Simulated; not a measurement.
# Te2Mo (1T (CdI2) bulk type): the dielectric function from several functionals, part 2 of 2

Aim: the dielectric function of Te2Mo (1T (CdI2) bulk type) in the independent-particle picture, and how it depends on the functional. The runs, in order: optics with PBE on 6×6×4; optics with r2SCAN on 6×6×4.

Plane waves, PAW; no local fields, no excitons; no spin polarisation; no spin-orbit coupling unless a run is so named.

### Step 3. Optics, r2SCAN

Input file input.yaml:

```yaml
crystal:
  lattice:
    - [3.5194545161, 0.0, 0.0]
    - [-1.759727258, 3.0479370184, 0.0]
    - [0.0, 0.0, 7.2144528824]
  atoms:
    - { symbol: Mo, position: [0.0, 0.0, 0.0] }
    - { symbol: Te, position: [0.3333333333, 0.6666666667, 0.253415608] }
    - { symbol: Te, position: [0.6666666667, 0.3333333333, 0.746584392] }
kpoints:
  mp_grid: { grid: [6, 6, 4] }
hamiltonian:
  xc: r2scan
scf:
  occupations: { method: fermi_dirac, width: 0.02 }
output:
  optics:
    e_range: [0, 12]
    de: 0.05
    sigma: 0.1
    bands: { spectra_wanted_up_to: 12 }
  write_density: true
  write_potential: true
  elf: true
  volumetric_format: npy
```

On the command line:

```console
$ dft run input.yaml --threads 4 --pin off --max-ram 3686MiB --backend cpu --events-out ev --progress --plain --runs-dir out
```

Standard output:

```text
Warning: RAYON_NUM_THREADS=4 ignored (pool sized by the plan → 4); use --threads N
Engine: dft, aarch64-unknown-linux-gnu
Pseudopotentials: kind: paw
Pseudopotential: Mo, paw, valence charge 14, recommended cutoff 500 eV (meta_gga), Mo.paw
Pseudopotential: Te, paw, valence charge 16, recommended cutoff 500 eV (meta_gga), Te.paw
Functional definition: r2SCAN
  parameter k0 = 0.174
  parameter k1 = 0.065
  parameter a1 = 4.9479
  exchange = r2scan_x(k0 = k0, k1 = k1, a1 = a1)
  correlation = r2scan_c
Crystal: 3 atoms, lattice volume = 77.390 Å³
Basis set: ecut = 500 eV, 1995 PW (Γ), exchange–correlation on 108×108×216 points (64 copies of the dense FFT grid, shifted against one another)
Bands: 28, of which v1, the nominal top of the filled ones, is band 23 counted from 1 (22 counted from 0)
Symmetry: 12 space group operations
Space group: P-3m1 (ITA 164), of the structure as read, at distance tolerance 4.3e-5 Å
k-points: 24 of 144
Non-local potential: Mo, projectors of the file, l = 0: 3, l = 1: 2, l = 2: 2, l = 3: 1
Non-local potential: Te, projectors of the file, l = 0: 2, l = 1: 2, l = 2: 2, l = 3: 2
PAW form: soft (Blöchl's): semilocal exchange-correlation on the pseudo side does not see the compensation charge
PAW frozen core: Mo, regenerated for the run's functional (the file was generated under x = pbe(κ = 0.804, μ = 0.2195149727645171), c = pbe(β = 0.06672455060314922))
PAW frozen core: Te, regenerated for the run's functional (the file was generated under x = pbe(κ = 0.804, μ = 0.2195149727645171), c = pbe(β = 0.06672455060314922))
PAW one-centre angular grid: Mo, 590 points (default); XC on 160 Gauss nodes
PAW one-centre angular grid: Te, 590 points (default); XC on 160 Gauss nodes
Initial density: superposition of atomic densities (neutral atoms: chi_scale 0, normalization atom), corrected by the library's trained network
Initial wavefunctions: pseudopotential atomic-orbital guess
Functional: x = r2scan, c = r2scan; τ floored in thin density (d = 2e-4 eV/Å³)
SCF iter   1: F=—  HF=-18957.549157 eV  |F-HF|=—  |Δ(HF+E_count)|=         —  Δρ=7.23e-3  dr2=8.47e-2  dr2_τ=1.88e-2  ethr=1.77e-3  ⟨swp⟩=6.7  Hψ=3014  notcnv=0
preconditioner: auto → LDOS  [insulator: Δε(μ)=0.197 eV  Ē_g=7.784 eV  σ=0.020 eV  W_gap=0.60  n_scr=22 (ndim 8)  ℏωp=17.9 eV  f_vac=0.026  D(μ)=1.93/eV (n_scr^D=10)  ε∞_Penn≈6.3  β→1.0]
SCF iter   2: F=—  HF=-18957.573809 eV  |F-HF|=—  |Δ(HF+E_count)|=   2.47e-2  Δρ=3.36e-3  dr2=8.83e-3  dr2_τ=4.91e-3  ethr=1.84e-4  ⟨swp⟩=2.2  Hψ=1190  notcnv=0  defer=6
SCF iter   3: F=—  HF=-18957.572935 eV  |F-HF|=—  |Δ(HF+E_count)|=   8.74e-4  Δρ=1.11e-3  dr2=1.32e-3  dr2_τ=1.10e-4  ethr=1.92e-5  ⟨swp⟩=2.1  Hψ=1334  notcnv=0  defer=6
SCF iter   4: F=—  HF=-18957.572989 eV  |F-HF|=—  |Δ(HF+E_count)|=   5.41e-5  Δρ=2.43e-4  dr2=9.15e-5  dr2_τ=1.36e-6  ethr=2.86e-6  ⟨swp⟩=3.0  Hψ=1195  notcnv=0  defer=6
SCF iter   5: F=—  HF=-18957.573021 eV  |F-HF|=—  |Δ(HF+E_count)|=   3.26e-5  Δρ=8.61e-5  dr2=5.62e-6  dr2_τ=3.17e-7  ethr=1.99e-7  ⟨swp⟩=2.0  Hψ=1092  notcnv=0  defer=6
SCF iter   6: F=—  HF=-18957.573026 eV  |F-HF|=—  |Δ(HF+E_count)|=   4.41e-6  Δρ=2.05e-5  dr2=2.30e-7  dr2_τ=1.04e-8  ethr=1.22e-8  ⟨swp⟩=2.0  Hψ=1194  notcnv=0  defer=6
SCF iter   7: F=—  HF=-18957.573028 eV  |F-HF|=—  |Δ(HF+E_count)|=   2.08e-6  Δρ=6.97e-6  dr2=5.98e-8  dr2_τ=9.77e-10  ethr=5.01e-10  ⟨swp⟩=3.0  Hψ=1278  notcnv=0  defer=6
SCF iter   8: F=—  HF=-18957.573028 eV  |F-HF|=—  |Δ(HF+E_count)|=   3.72e-8  Δρ=1.69e-6  dr2=1.51e-9  dr2_τ=6.33e-11  ethr=1.30e-10  ⟨swp⟩=2.0  Hψ=884  notcnv=0  defer=6
SCF iter   9: F=—  HF=-18957.573028 eV  |F-HF|=—  |Δ(HF+E_count)|=   2.02e-9  Δρ=3.25e-7  dr2=9.57e-11  dr2_τ=1.72e-12  ethr=3.29e-12  ⟨swp⟩=2.0  Hψ=953  notcnv=0  defer=6
SCF iter  10: F=-18957.573028 eV  HF=-18957.573028 eV  |F-HF|=0.00e0  |Δ(HF+E_count)|=  9.46e-11  Δρ=6.30e-8  dr2=3.97e-12  dr2_τ=8.75e-14  ethr=1.00e-12  ⟨swp⟩=4.5  Hψ=1690  notcnv=0
SCF 1 converged in 10 iterations: F = -18957.573028 eV  dr2 = 3.97e-12
NSCF: frozen V_eff on 24 k-points
Optics k sum: 0 of 24 k-points
[...]
output.optics: what the bands over the 48 summed would add to eps1, eps2 and the energy-loss function is held between a lower and an upper bound (7 Lanczos steps). eps1, eps2 and their loss function (loss_summed_bands) are given on every row as the summed bands alone make them. Along an axis, on a row where the two bounds hold the loss function to about 1 % of the greater of itself and 0.5 % of |1/eps|, its cell (loss_completed) is given, with the completed eps1 and eps2 that it is formed of (a cell that is left empty reads nan in the table and null in the record). The two bounds hold it so along every axis on all 240 rows up to 12.000 eV. The run works to bound the rows up to 12.000 eV and no higher ones: a peak of the loss function over that energy may be left empty with no warning. To have the run work for it, set output.optics.bands.spectra_wanted_up_to to a higher energy. perfect_screening_sum, loss_f_sum_n_eff and, beside carriers, perfect_screening_limit are those of loss_summed_bands: over the bounded function the two sums would run over rows that are not all bounded, and lack what the bands left out lay past the top of the energy grid. Bounded is said of the bands left out alone, which are those that the basis at basis.ecutwfc holds: it says nothing of that cutoff, of the k-point mesh, of what the sum inside its cells errs by (eps2_relative_error), of the factors of all_electron_strengths, nor of how far the SCF is converged. The bands left out are taken at the k-points, and what their mean over the points' cells stands off that by is in neither bound: the run's estimate of it, which the test of a row counts in, is 0.09 % of |eps| at the most among the values given; where the mean stood off by over 0.5 % the points' spread read 0.1 to 3 times that
SCF converged after 10 iterations
Free energy (F): -18957.573028 eV
Harris-Foulkes:  -18957.573028 eV  (|F-HF|=0.00e0)
Internal energy: -18957.570272 eV  (E = F + TS)
E sigma→0 (E₀):  -18957.571650 eV
Entropy (-TS):   -0.002756 eV (-0.919 meV/atom)
Fermi energy:    12.556719 eV
--- Per-component energies (eV) ---
  E_band       = -634.257560
  E_kinetic    = 802.368264
  E_local      = -3890.739213  (includes V_loc(G=0)·N_el)
  E_nonlocal   = -476.647400
  E_hartree    = 2154.313630
  E_xc         = -408.978248
  E_vxc        = -479.570142  (∫ρ·V_xc dr)
  E_paw        = -12591.168617  (= ΣΔE_a)
  E_vpaw       = -928.817344  (= ΣTr[D̂ρ^β])
  E_aug_tail   = -0.000081  (compensation charges beyond the density's cutoff)
  E_vtau       = 30.521193  (kinetic-family band-sum trace: ∫τ·v_τ [+ j·A + Jᵃ·Aᵃ] dr)
  E_ewald      = -4547.067116
  E_core_change = 0.348507  (= ΣΔE_core)
  E_smearing   = -0.002756  (= −TS)
  E_closure    = -0.000000  (closes the sum)
  Σ components = -18957.573028   (vs F -18957.573028, Δ=0.00e0)
--- Band table (eV; the first three rows and the last of 24) ---
  k-point 0: bands = ["-50.9769", "-25.8091", "-25.8091", "-25.7946", "-25.7946", "-25.7284", "-25.7284", "-25.7204", "-25.7204", "-25.6960", "-25.6932", "-24.3527", "-24.2748", "-24.2748", "-1.6216", "-0.4213", "5.9240", "9.6493", "9.6493", "10.7693", "10.8348", "11.4861", "11.4861", "13.7332", "13.7332", "15.9579", "15.9579", "18.1860"]
  k-point 1: bands = ["-50.9769", "-25.8092", "-25.8092", "-25.7946", "-25.7946", "-25.7287", "-25.7287", "-25.7201", "-25.7201", "-25.6956", "-25.6936", "-24.3527", "-24.2748", "-24.2748", "-1.5209", "-0.5875", "6.3517", "9.5169", "9.6563", "9.6563", "11.4850", "11.4850", "11.5282", "13.6633", "13.6633", "16.0741", "16.0741", "18.5299"]
  k-point 2: bands = ["-50.9769", "-25.8094", "-25.8094", "-25.7945", "-25.7945", "-25.7289", "-25.7289", "-25.7198", "-25.7198", "-25.6948", "-25.6944", "-24.3527", "-24.2749", "-24.2749", "-1.3724", "-0.7981", "7.0265", "8.5278", "9.6633", "9.6633", "11.4838", "11.4838", "11.7236", "13.5983", "13.5983", "16.1878", "16.1878", "18.6641"]
  k-point 23: bands = ["-50.9654", "-25.8176", "-25.7836", "-25.7836", "-25.7813", "-25.7429", "-25.7429", "-25.7406", "-25.7232", "-25.6827", "-25.6827", "-24.3735", "-24.3735", "-24.2614", "1.0681", "1.0681", "7.1283", "7.2174", "7.2174", "8.2450", "9.0606", "9.0606", "12.3603", "12.3603", "12.9991", "15.3597", "15.3597", "18.2774"]
```

Wall time 94 s (4 threads of Arm Neoverse V1, shared host); peak memory 1.1 GiB.

From the head of optics.tsv:

```
# eps2_relative_error = 0.0028
# drude_weight_relative_error = 0.0211
# drude_damping_ev = 0e0
# drude_plasma_energy_squared_ev2(xx yy zz xy xz yz) = 6.342003 6.342003 2.779669 -0.000000 -0.000000 0.000000
# drude_plasma_energy_ev(xx yy zz) = 2.518333 2.518333 1.667234
# f_sum_n_eff(xx yy zz) = 27.401590 27.401590 27.704101 of n_electrons = 46.000000
# n_bands = 48
# n_bands_set_by = photon_energy
# valid_up_to_ev = 18.259322
```

The dielectric function from optics.tsv (yy equals xx), one row in 15 (narrow peaks fall between the rows):

```csv
E (eV),ε₂ xx,ε₂ zz,ε₁ xx,ε₁ zz
0.05,44.34,4.05,-2407.20,-1084.00
0.80,15.69,5.89,6.46,7.55
1.55,20.67,5.68,10.65,10.38
2.30,18.41,5.03,-1.31,11.08
3.05,15.90,6.20,3.59,13.66
3.80,13.18,19.80,-0.05,10.60
4.55,9.79,12.13,-0.47,3.57
5.30,7.50,7.17,-2.61,-1.62
6.05,5.54,6.88,-2.42,3.77
6.80,3.81,8.42,-1.31,2.58
7.55,4.30,10.18,-0.21,-0.38
8.30,4.13,7.33,0.70,-2.96
9.05,5.87,6.09,-0.05,-4.21
9.80,5.11,4.01,-2.31,-2.62
10.55,3.22,3.59,-2.41,-2.89
11.30,2.27,2.23,-2.03,-2.77
```

Tallest peaks of ε₂ (mean of the periodic axes): 58.9 at 0.15 eV, 16.5 at 1.50 eV, 19.5 at 2.15 eV. The bands are partly filled, so the low end hangs on the mesh and the damping.

### Step 4. Comparison

```tsv
level	mesh	tallest peak of ε₂	time
PBE	6×6×4	61.0 at 0.15 eV	79 s
r2SCAN	6×6×4	58.9 at 0.15 eV	94 s
```

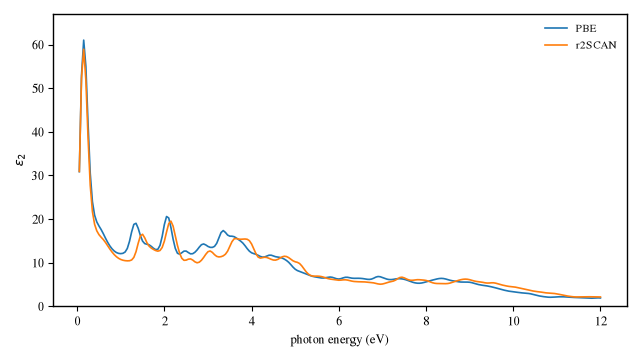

ε₂ by level, mean of the periodic axes.

### Step 5. What came out

The summary covers parts 1 to 2.

| quantity | value |
| --- | --- |
| tallest peak of ε₂, PBE | 61.0 at 0.15 eV |
| tallest peak of ε₂, r2SCAN | 58.9 at 0.15 eV |

The bands overlap (by 0.5 eV on the mesh), so no ε∞ is quoted there; free carriers add a Drude term, which without damping shows in ε₁ alone. For such bands the peaks and the Drude weight on a 6×6×4 mesh aren't converged.
